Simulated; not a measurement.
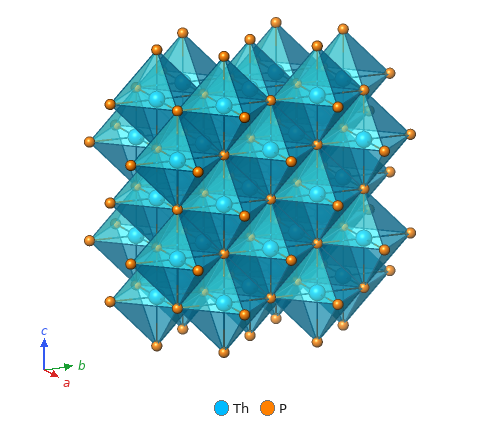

Polyhedra are drawn about Th (bonds: P–Th below 3.3 Å); other atoms are plain spheres.

The compound is ThP (space group Fm-3m, No. 225), taken as the input geometry of an electronic-structure calculation (not necessarily at equilibrium).

Q: What figure surrounds each Th atom, and what does it share with the other drawn polyhedra?

A: Th: ThP6 octahedron, sharing corners with six neighbours and edges with twelve neighbours.

Q: What is the connectivity of the polyhedra: isolated, groups, chains, layers or framework?

A: They form a three-dimensional framework of corner- and edge-sharing octahedra.

Q: How far apart are the centres of linked polyhedra?

A: Centre to centre across a shared corner: 5.87 Å; across a shared edge: 4.15 Å.

A run of the calculation behind this (2 atoms in its input) took 17 s (wall time) on one thread (processor not recorded). The program was a development build.
